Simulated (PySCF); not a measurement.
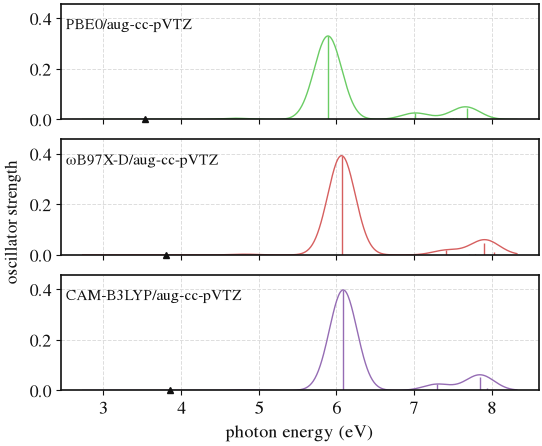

Vertical TDDFT spectra of C₄H₃NO₂ (maleimide), SMILES O=C1C=CC(=O)N1 at one geometry and several levels (PySCF 2.14.0, at a PBE0-D3(BJ)/def2-TZVP geometry (no frequency check)); sticks with Gaussians of 1/e half-width 0.25 eV, the triangle marks S1, which has the same leading orbital pair at all these levels. Only the lowest states were computed, so the high end is incomplete.

Question: How far does S1 move with the level of theory?

Answer: From lowest to highest: PBE0/aug-cc-pVTZ 3.53 eV, ωB97X-D/aug-cc-pVTZ 3.81 eV, CAM-B3LYP/aug-cc-pVTZ 3.86 eV; a spread of 0.32 eV.

Limits of at least one run: core orbitals are frozen in the response.

Cost: 3 timed runs behind this (inputs of 10 atoms) needed 32 s to 3 min of wall time each, on 2 threads of Intel Xeon 6975P-C. The hosts were shared, so the times are rough.
